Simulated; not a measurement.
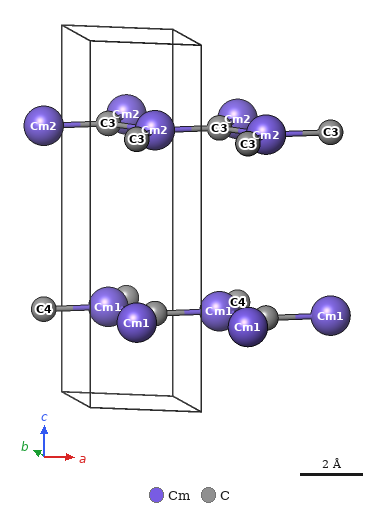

Starting structure of solid CmC (built on the hBN type). The picture is a ball-and-stick view of the cell of the calculation, repeated 2 × 1 × 1 with one cell outlined, seen from a free direction.

Case: volume 37.159 Å^3/atom.

Method: DFT PBEsol, scalar-relativistic, plane waves, PAW.

Input file:
```yaml
crystal:
  lattice:
    - [3.7676978904, 0.0, 0.0]
    - [-1.8838489452, 3.2629220869, 0.0]
    - [0.0, 0.0, 12.0903606908]
  atoms:
    - { symbol: Cm, position: [0.3333333333, 0.6666666667, 0.25], spin: 6.39 }
    - { symbol: Cm, position: [0.6666666667, 0.3333333333, 0.75], spin: 6.39 }
    - { symbol: C, position: [0.3333333333, 0.6666666667, 0.75] }
    - { symbol: C, position: [0.6666666667, 0.3333333333, 0.25] }
basis:
  ecutwfc: 420
  ecutrho_ratio: 4
kpoints:
  mp_grid: { grid: [10, 10, 4] }
hamiltonian:
  xc: pbesol
scf:
  occupations: { method: gaussian, width: 0.05 }
output:
  forces: true
  stress: true
  eigenvalues: true
  populations: true
magnetization:
  spin_polarized: true
relax:
  f_tol: 0.04
  max_steps: 40
  cell: { stress_tol: 0.4, fix: [volume] }
```

> Predict the outcome.

The energy falls by 14.6 meV per atom in 2 accepted moves (3 points after the start). All forces vanish by symmetry, so only the cell relaxes. Pressure: 1.67 GPa at the start and −0.73 GPa at the end. The SCF was repeated once at an unchanged geometry on a basis and grid sized afresh for the cell, which shifted the energy by 0.2 meV per atom at most. No atom moves by more than 0.005 Å relative to the cell. The drawn cell changes at constant volume: a = b 3.768 → 3.839 Å (+1.9 %), c 12.090 → 11.646 Å (−3.7 %). Among the contacts that change: Cm1–C4 2.175 → 2.216 Å. The space group stays P6_3/mmc (No. 194). The run may lie on a higher electronic state than the lowest, so the end point isn't shown to be the ground-state structure. The run took about 50 core-seconds on a shared host.

History of the run:

| step | E − E(0), meV/atom | pressure, GPa | note |
| --- | --- | --- | --- |
| 0 | 0.00 | 1.67 |  |
| 1 | -13.44 | -0.16 |  |
| 2 | -14.37 | -0.73 |  |
| 3 | -14.59 | -0.73 | same geometry, new basis |

Final geometry:

```
Cm C
1.0
     3.83899    0.00000    0.00000
    -1.91949    3.32466    0.00000
     0.00000    0.00000   11.64550
Cm C
2 2
Direct
  0.33333 0.66667 0.25000
  0.66667 0.33333 0.75000
  0.33333 0.66667 0.75000
  0.66667 0.33333 0.25000
```

The end point in the same view:

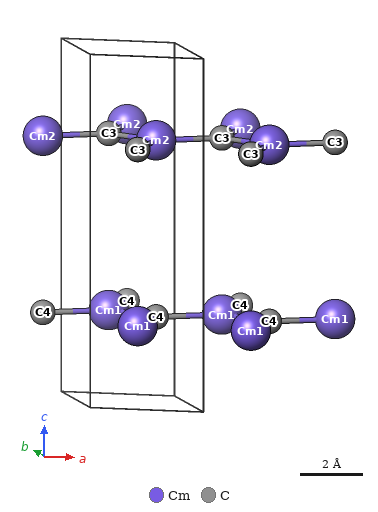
